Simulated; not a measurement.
**C2H8N2Si (SMILES NC=C(N)[SiH3]): density, localisation and related maps**

```yaml
atoms:
  - { symbol: N, position_ang: [-1.8417, 1.3091, -0.1894] }
  - { symbol: C, position_ang: [-1.0113, 0.2121, -0.4289] }
  - { symbol: C, position_ang: [0.1997, -0.0384, 0.1581] }
  - { symbol: N, position_ang: [0.8012, 0.8212, 1.1133] }
  - { symbol: Si, position_ang: [1.0202, -1.6883, -0.1560] }
  - { symbol: H, position_ang: [-2.4022, 1.6085, -0.9905] }
  - { symbol: H, position_ang: [-1.4104, 2.1140, 0.2722] }
  - { symbol: H, position_ang: [-1.4438, -0.5420, -1.1042] }
  - { symbol: H, position_ang: [0.4780, 1.7952, 1.0658] }
  - { symbol: H, position_ang: [1.8250, 0.8296, 1.0470] }
  - { symbol: H, position_ang: [0.3130, -2.3751, -1.2924] }
  - { symbol: H, position_ang: [1.0206, -2.6025, 1.0454] }
  - { symbol: H, position_ang: [2.4721, -1.4783, -0.5256] }
```

All numbers below come from RKS PBE-D4/def2-SVP.

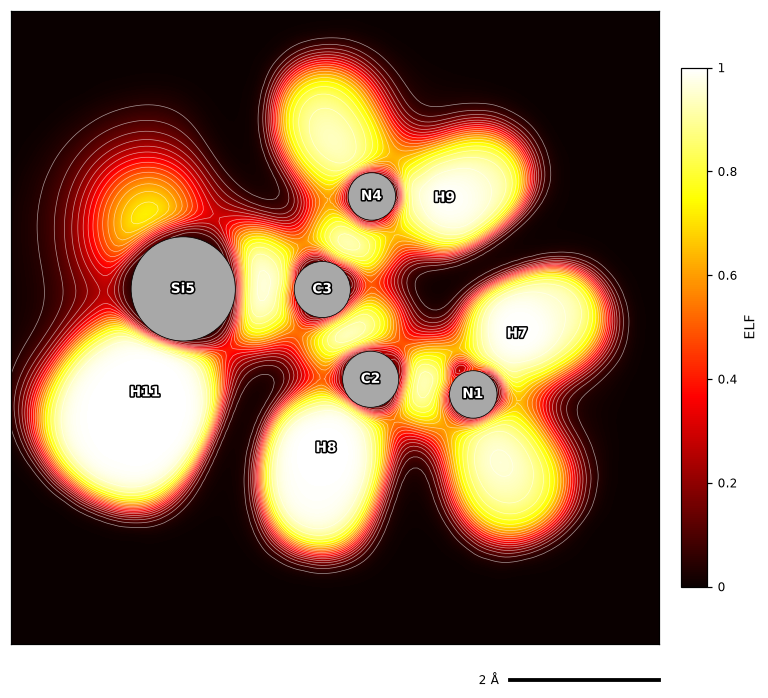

Figure 1. Electron localisation function on the plane of atoms C3, C2 and H8. Grey discs cover the atomic cores.

> Interpret the plot.

Atoms in the plane: N, C, Si and H.
C–C (1.37 Å): the ELF peaks at about 0.95 between the atoms: localised, covalent bonding.
C–N (1.40 Å): the ELF peaks at about 0.90 between the atoms, as expected for localised, covalent bonding.
C–Si (1.87 Å): the ELF peaks at about 0.95 between the atoms (localised, covalent bonding).
N–H (1.02 Å): the ELF climbs to about 1 towards the hydrogen, as it does in any bond to H (a covalent bond by its length).
C–H (1.10 Å): the ELF climbs to about 1 towards the hydrogen; an ordinary covalent bond to hydrogen.

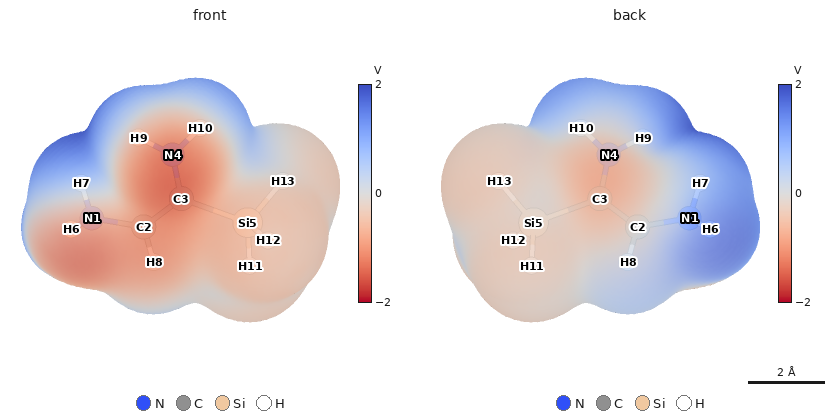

Figure 2. The electrostatic potential painted on the density surface at 0.001 e/bohr³, seen from the front and from behind; the colour scale runs from red (negative) to blue (positive).

> Where is the surface potential most negative and most positive?

The most negative region (about −1.4 V) lies over N4, the most positive (about +1.7 V) over H7 and H9. N4 is a likely acceptor of a hydrogen bond.

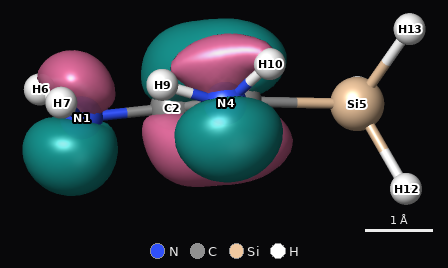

Figure 3. The HOMO at ±0.15 Å⁻³ᐟ² (teal and pink are the two phases), seen from one side.

> What is the character of this orbital?

Its weight (Hirshfeld) is mainly on N4 (about 25 %), C3 (about 20 %), N1 (about 20 %) and C2 (about 20 %). Its energy is −3.92 eV.

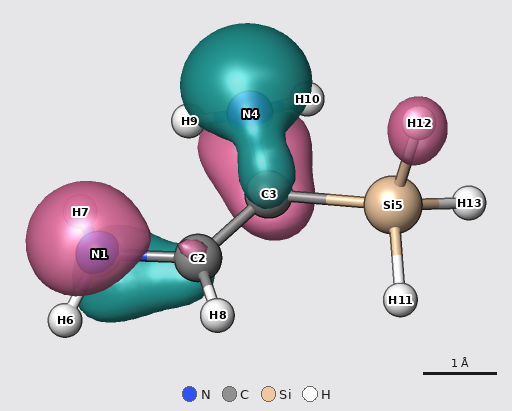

Figure 4. The HOMO−1 at ±0.15 Å⁻³ᐟ² (teal and pink are the two phases), seen at an oblique angle.

> Where does this orbital lie, and at what energy?

By Hirshfeld shares it lies mainly on N4 (about 40 %), N1 (about 25 %), C3 (about 10 %) and C2 (about 5 %). Its energy is −6.72 eV.

Time and hardware: the PBE-D4/def2-SVP relaxation behind this (13 atoms in its input) took 10 s on 2 threads of AMD EPYC 9R45 (Zen 5), with a peak memory of 0.17 GiB. The command was `dft run input.yaml --threads 2 --pin off --max-ram 3072MiB --backend cpu --events-out ev --progress --plain --runs-dir out`. The host was shared with other jobs. The program was a development build.
